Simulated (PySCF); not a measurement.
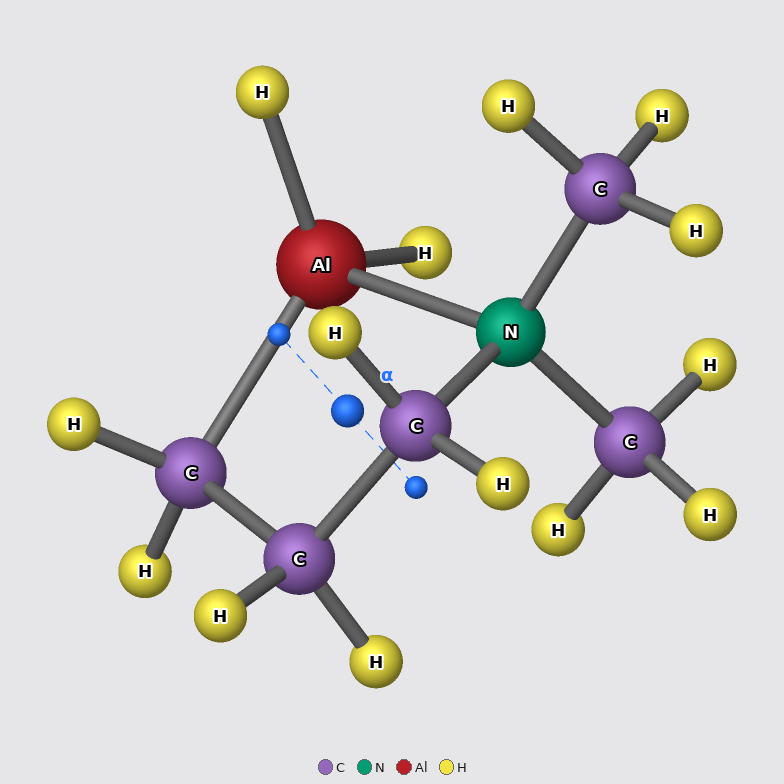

The small points mark where nucleus-independent chemical shifts (NICS) were computed: at the centre of each lettered ring and 1 Å above and below it. Computed geometry: GFN2-xTB optimisation. No frequency run is at hand to confirm it as a minimum. Method: GIAO PBE0/pcSseg-1 NMR shielding, non-relativistic, gas phase (PySCF 2.14.0).

Give NICS(0), NICS(1) and the out-of-plane component NICS(1)zz for each ring (means of the two sides).

```tsv
ring	members	NICS(0)	NICS(1)	NICS(1)zz
α	C3AlN	−5.0	−3.3	−1.7
```

Values in ppm.

**What do the values say about the ring currents?**

Ring α: weak, as in a non-aromatic ring. NICS is one index among several.

The geometry is semi-empirical. Around Al such bond lengths and angles can be off by a tenth of an ångström or more and by several degrees, and values that hang on the shape move with them.

Time and hardware: the PBE0/pcSseg-1 NMR shielding run behind this (21 atoms in its input) took 31 s on one thread of Arm Neoverse V2, with a peak memory of 0.88 GiB. The host was shared with other jobs, which can slow a run.
